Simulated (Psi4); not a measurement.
# C4H2N2 (SMILES N#C/C=C/C#N) at M06-L/6-31G(d) (spherical functions)

Aim: the vertical singlet–triplet gap of C4H2N2 at M06-L/6-31G* (spherical functions), from 2 runs. 

The results are computed with Psi4 1.11.

### 1 The structure to begin with

The species is C4H2N2 (8 atoms), meant as a singlet with charge 0. SMILES: `N#C/C=C/C#N`. Geometry: relaxed at PBE0-D4/def2-TZVP.

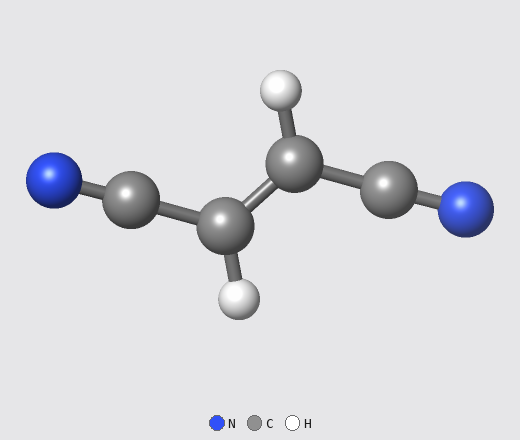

Viewed from a chosen angle; nitrogen blue, carbon grey, hydrogen white.

### 2 The energy at M06-L/6-31G(d) (spherical functions)

Input file calc.in:

```
memory 2200 mb

molecule m {
  0 1
  N      1.244320    -2.464580     1.128590
  C      0.953880    -1.434180     0.703710
  C      0.623540    -0.156980     0.183070
  C     -0.623580     0.156950    -0.183090
  C     -0.953900     1.434180    -0.703690
  N     -1.244220     2.464600    -1.128590
  H      1.432450     0.559890     0.094000
  H     -1.432500    -0.559890    -0.093990
  symmetry c1
  no_reorient
  no_com
}

set basis 6-31G*
set puream true
set e_convergence 1e-09
set d_convergence 1e-08
set scf_type pk
set dft_radial_points 99
set dft_spherical_points 590

e, wfn = energy('m06-l', return_wfn=True)
oeprop(wfn, 'WIBERG_LOWDIN_INDICES', 'LOWDIN_CHARGES', 'QUADRUPOLE')
```

Run with:

```sh
$ psi4 calc.in calc.out -n 1
```

calc.out (excerpt; [...] marks lines left out):

```text
[...]
  Running in c1 symmetry.
[...]
  Nuclear repulsion =  163.069810007038711
[...]
  Multiplicity = 1
[...]
  Nalpha       = 20
  Nbeta        = 20
[...]
    Number of basis functions: 88
[...]
   @RKS iter   1:  -262.77267059481909   -5.05721e-01   8.13118e-03 ADIIS/DIIS
[...]
   @RKS iter  13:  -263.03812361372809   -3.92220e-12   4.01525e-09 DIIS
[...]
    Orbital Energies [Eh]
    ---------------------
    Doubly Occupied:
       1A    -14.220200     2A    -14.220197     3A    -10.153412
       4A    -10.152758     5A    -10.128306     6A    -10.128285
       7A     -0.901711     8A     -0.894734     9A     -0.829196
      10A     -0.696872    11A     -0.549211    12A     -0.529886
      13A     -0.442346    14A     -0.396967    15A     -0.358032
      16A     -0.352337    17A     -0.345472    18A     -0.339868
      19A     -0.333067    20A     -0.287742
[...]
  @RKS Final Energy:  -263.03812361372809
   => Energetics <=
    Nuclear Repulsion Energy =            163.0698100070387113
    One-Electron Energy =                -676.1109462207923571
    Two-Electron Energy =                 286.1327339153003209
    DFT Exchange-Correlation Energy =     -36.1297213152748498
    Empirical Dispersion Energy =           0.0000000000000000
    VV10 Nonlocal Energy =                  0.0000000000000000
    Total Energy =                       -263.0381236137280894
[...]
 Multipole Moments:
 ------------------------------------------------------------------------------------
     Multipole            Electronic (a.u.)      Nuclear  (a.u.)        Total (a.u.)
 ------------------------------------------------------------------------------------
 L = 1.  Multiply by 2.5417464519 to convert [e a0] to [Debye]
 Dipole X            :         -0.0006243            0.0005480           -0.0000763
 Dipole Y            :          0.0000571           -0.0000756           -0.0000185
 Dipole Z            :         -0.0000031            0.0000189            0.0000158
 Magnitude           :                                                    0.0000801
 L = 2.  Multiply by 1.3450342976 to convert [e a0^2] to [Debye ang]
 Quadrupole XX       :       -171.8882806          147.7123737          -24.1759070
 Quadrupole XY       :        216.8961222         -210.4060091            6.4901131
[...]
```

It took 20 s on 1 thread of AMD EPYC 9R45 (Zen 5), shared host; peak memory 1.4 GiB.

### 3 The triplet at the same level

Input file job.inp:

```
memory 2200 mb

molecule system {
  0 3
  N      1.244320    -2.464580     1.128590
  C      0.953880    -1.434180     0.703710
  C      0.623540    -0.156980     0.183070
  C     -0.623580     0.156950    -0.183090
  C     -0.953900     1.434180    -0.703690
  N     -1.244220     2.464600    -1.128590
  H      1.432450     0.559890     0.094000
  H     -1.432500    -0.559890    -0.093990
  symmetry c1
  no_reorient
  no_com
}

set {
  basis                6-31G*
  reference            uks
  puream               true
  e_convergence        1e-09
  d_convergence        1e-08
  scf_type             pk
  dft_radial_points    99
  dft_spherical_points 590
  maxiter              100
}

result, w = energy("m06-l", return_wfn=True)
oeprop(w, "DIPOLE", "LOWDIN_CHARGES", "MAYER_INDICES", title="M06-L")
print_variables()
```

Run with:

```sh
$ psi4 -i job.inp -o job.out -n 1
```

job.out (excerpt; [...] marks lines left out):

```text
[...]
  Running in c1 symmetry.
[...]
  Nuclear repulsion =  163.069810007038711
[...]
  Multiplicity = 3
[...]
  Nalpha       = 21
  Nbeta        = 19
[...]
    Number of basis functions: 88
[...]
   @UKS iter   1:  -262.66980765018940   -4.02858e-01   7.76765e-03 ADIIS/DIIS
[...]
   @UKS iter  17:  -262.92180113549506   -3.97904e-13   5.02479e-09 DIIS
[...]
   @S^2 Observed:                2.020234136E+00
[...]
    Orbital Energies [Eh]
    ---------------------
    Alpha Occupied:
       1A    -14.227544     2A    -14.227540     3A    -10.148127
       4A    -10.147495     5A    -10.130945     6A    -10.130925
       7A     -0.917916     8A     -0.911701     9A     -0.848969
      10A     -0.698266    11A     -0.553050    12A     -0.531182
      13A     -0.443198    14A     -0.424996    15A     -0.377417
      16A     -0.364502    17A     -0.356163    18A     -0.347121
      19A     -0.340550    20A     -0.321220    21A     -0.172278
    Alpha Virtual:
      22A     -0.026236    23A     -0.023920    24A      0.018479
      25A      0.058524    26A      0.084882    27A      0.119669
[...]
  @UKS Final Energy:  -262.92180113549506
   => Energetics <=
    Nuclear Repulsion Energy =            163.0698100070387113
    One-Electron Energy =                -675.9276247374581317
    Two-Electron Energy =                 286.1004457372260958
    DFT Exchange-Correlation Energy =     -36.1644321423016706
    Empirical Dispersion Energy =           0.0000000000000000
    VV10 Nonlocal Energy =                  0.0000000000000000
    Total Energy =                       -262.9218011354950590
[...]
 Multipole Moments:
 ------------------------------------------------------------------------------------
     Multipole            Electronic (a.u.)      Nuclear  (a.u.)        Total (a.u.)
 ------------------------------------------------------------------------------------
 L = 1.  Multiply by 2.5417464519 to convert [e a0] to [Debye]
 Dipole X            :         -0.0006227            0.0005480           -0.0000747
 Dipole Y            :          0.0000586           -0.0000756           -0.0000170
 Dipole Z            :          0.0000037            0.0000189            0.0000226
 Magnitude           :                                                    0.0000799
[...]
```

It took 43 s on 1 thread of AMD EPYC 9R45 (Zen 5), shared host; peak memory 1.5 GiB.

### 4 Summary of results

Level: M06-L/6-31G* (spherical functions).

| quantity | value |
| --- | --- |
| singlet: total energy | -263.03812 Eh |
| singlet: dipole moment | 0.00 D |
| singlet: HOMO energy | -7.83 eV |
| singlet: LUMO energy | -3.66 eV |
| singlet: HOMO–LUMO gap | 4.17 eV |
| triplet: total energy | -262.92180 Eh |
| triplet: dipole moment | 0.00 D |
| triplet: HOMO energy (highest over α and β) | -4.69 eV |
| triplet: ⟨S²⟩ | 2.020 |
| vertical energy of the triplet above the singlet | 3.165 eV |

In words: At this shape the triplet lies 3.17 eV (305 kJ/mol) above the singlet.
